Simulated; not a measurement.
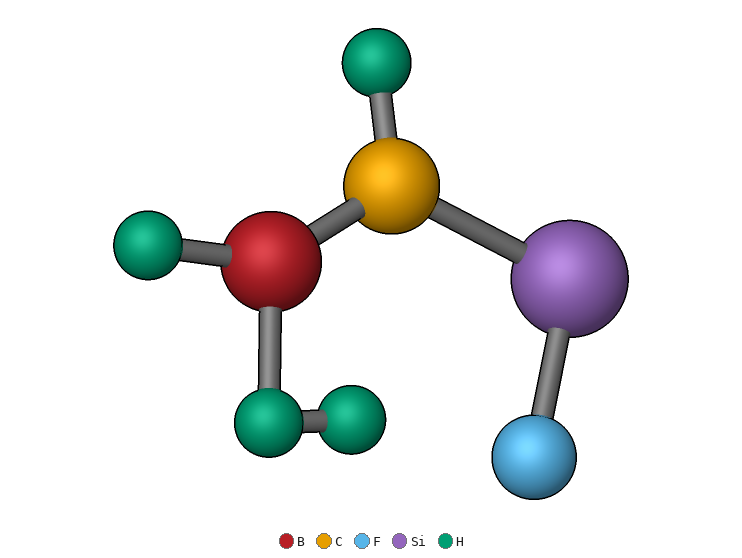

Computed geometry: PBE0-D4/def2-TZVP optimisation. No frequency run is at hand to confirm it as a minimum. Method: RKS PBE0-D4/def2-TZVPP.

Estimate the dispersion correction.

Answer. −12.7 kJ/mol.

Give the LUMO energy (Kohn–Sham orbital) at this level.

Answer. −2.06 eV.

What is the HOMO energy (Kohn–Sham orbital)?

Answer. −6.54 eV.

The PBE0-D4/def2-TZVPP run behind this (8 atoms in its input) took 3.5 s of wall time on 2 threads of Arm Neoverse V2. The host was shared, so the time is rough. The program was a development build.
